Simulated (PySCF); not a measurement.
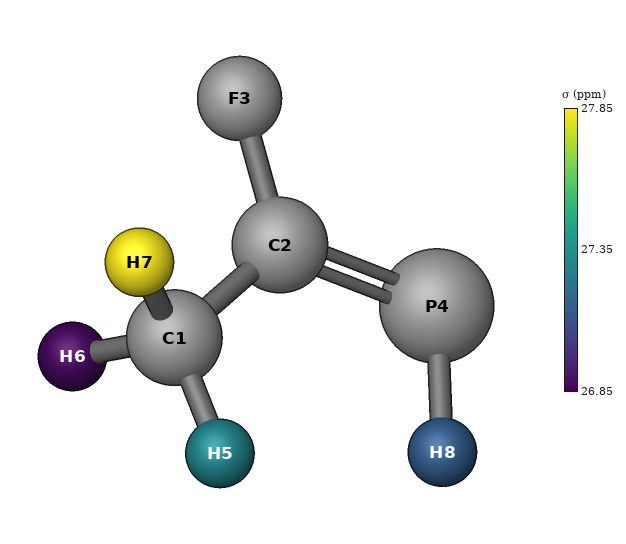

Atoms are coloured by their isotropic NMR shieldings (H only, the others grey). Geometry: a distorted geometry made from a computed GFN2-xTB structure, not a minimum. Method: GIAO PBE0/pcSseg-1 NMR shielding, non-relativistic, gas phase (PySCF 2.14.0).

Give the isotropic NMR shieldings of the H atoms atom by atom.

```tsv
atom	σ (ppm)
H5	27.30
H6	26.88
H7	27.84
H8	27.14
```

Cost: the PBE0/pcSseg-1 NMR shielding run behind this (8 atoms in its input) took 5 s of wall time on one thread of Arm Neoverse V2, with a peak memory of 0.42 GiB. The host was shared, so the time is rough.
